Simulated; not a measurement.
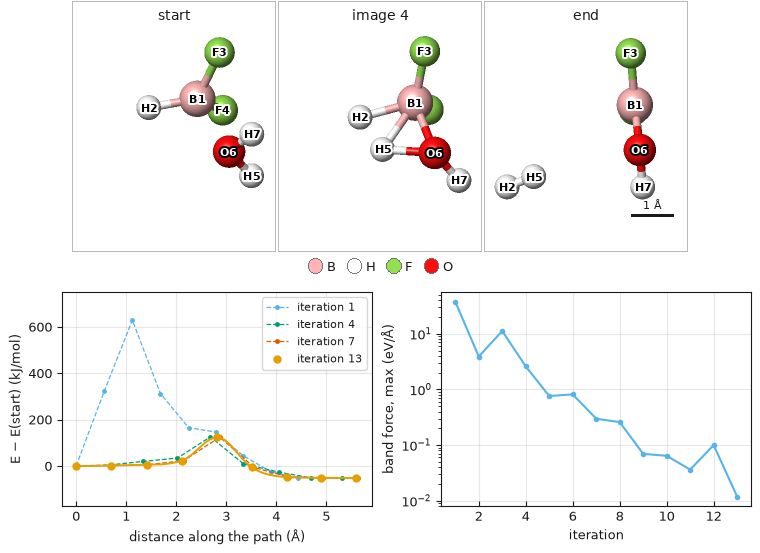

A search for the minimum-energy path of BH$_{3}$OF$_{2}$ by the nudged elastic band. Images are numbered from 0 (start) to 8 (end). The plot follows the band through its iterations. A ball-and-stick model, seen from a free direction.

These are results of UKS PBE-D4/6-31G, not measurements. Run with 7 movable images; climbing image; force threshold 0.03 eV/Å; iteration limit 60; starting path through a guess of the saddle point.

> Did the band converge, and can the barrier be trusted?

The result is final at these settings. The band converged in 13 iterations. The largest component of the band force went from 38 to 0.012 eV/Å. The climbing image converged on the top of the path. Its vibrational analysis gives one imaginary mode (1319i cm⁻¹), as a transition state must have. The first iteration put the highest image at 629.0 kJ/mol. The energy climbs by 123.9 kJ/mol to image 4 and then falls by 175.2 kJ/mol, so the end point sits at −51.2 kJ/mol.

The run took 6.5 min on 1 thread of Intel(R) Xeon(R) Processor @ 2.50GHz (Skylake/Cascade Lake), with other jobs on the host, peak memory 0.11 GiB.
